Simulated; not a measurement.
# Which axis? Three views of Ga₂SbAs

Ga₂SbAs, tetragonal, space group P4̄m2 (No. 115); a = 4.174 Å and c = 5.906 Å. Cell and atoms were relaxed with r²SCAN.

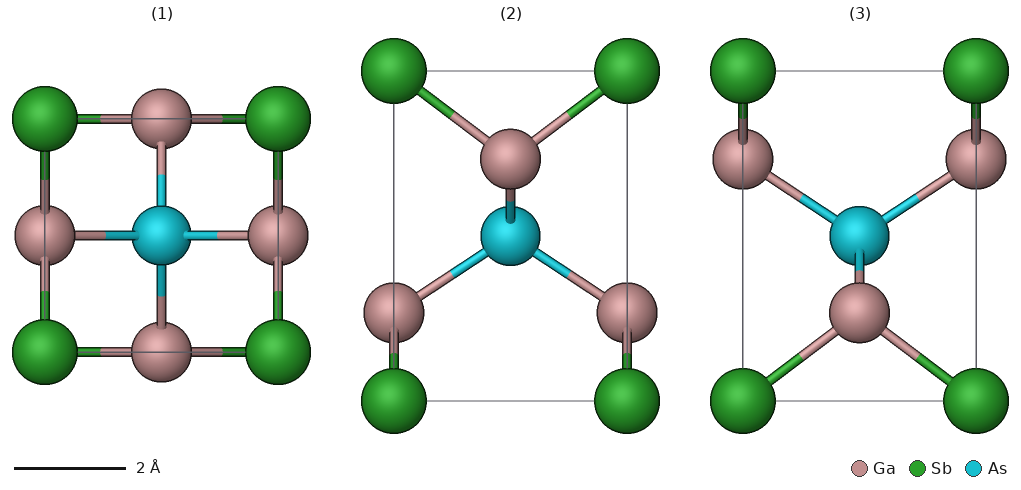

## Exercises

1. Which panel looks down c?

## Answers

1. Panel (1). Down c the outline of a tetragonal cell is a square, 4.17 Å on a side. The other two show rectangles of 4.17 by 5.91 Å.

Atoms that lie behind one another merge in such a view: the 13 balls drawn show at 8 places down a, 8 places down b and 9 places down c.

This arrangement was built for the calculation; it isn't taken from a measured crystal.

Run time: 74 s on 4 threads of Intel Xeon at 2.50GHz (Skylake/Cascade Lake), shared host (cell relaxation, r2SCAN, Ga2SbAs, 4 atoms, k-mesh 8×8×6, cutoff 500 eV).
